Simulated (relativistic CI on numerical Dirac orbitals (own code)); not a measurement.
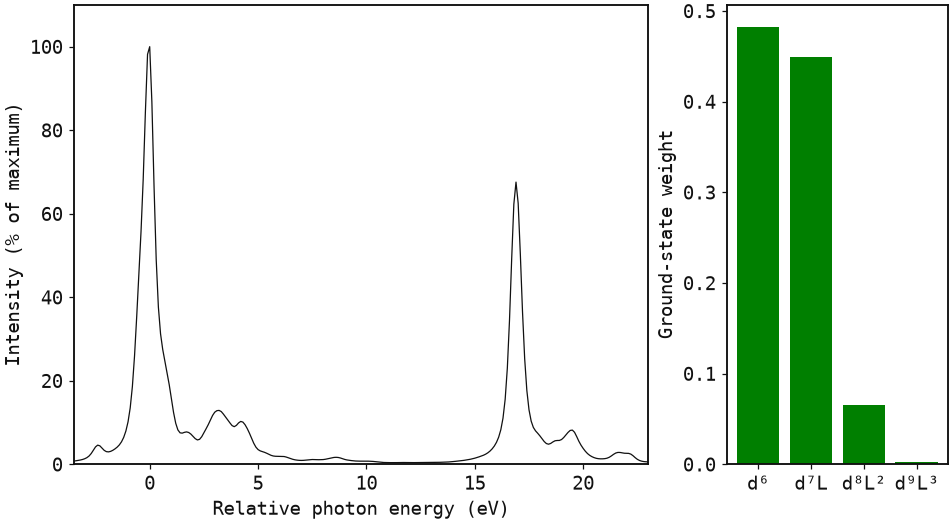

L₂,₃ X-ray absorption of nominal Ni⁴⁺ (d⁶) with Δ = 1.9, U_dd = 7.7, U_pd = 9, 10Dq = 2.75 (ligand 0.4), V(eg) = 2.8, V(t2g) = −1.47 eV, final-state hopping scaled by 0.9. Charge-transfer multiplet model of a cubic metal–ligand cluster, up to 3 ligand holes (L), atomic integrals computed for Dirac–Coulomb–Breit ions and scaled by 0.9, 300 K, Voigt broadening (Lorentzian 0.4 eV, Gaussian 0.3 eV). Energies are counted from the highest peak in the lower part of the range.

Q: What does the figure show?

A: The main maxima lie at 0.0 eV (100), 3.2 eV (13), 4.2 eV (10), 16.9 eV (68) and 19.5 eV (8), heights in % of the largest. The features below about 11 eV belong to the L₃ edge, those above mostly to the L₂ edge. The ground state is 48 % d⁶, 45 % d⁷L and 7 % d⁸L², with 6.59 d electrons and S = 0.02.
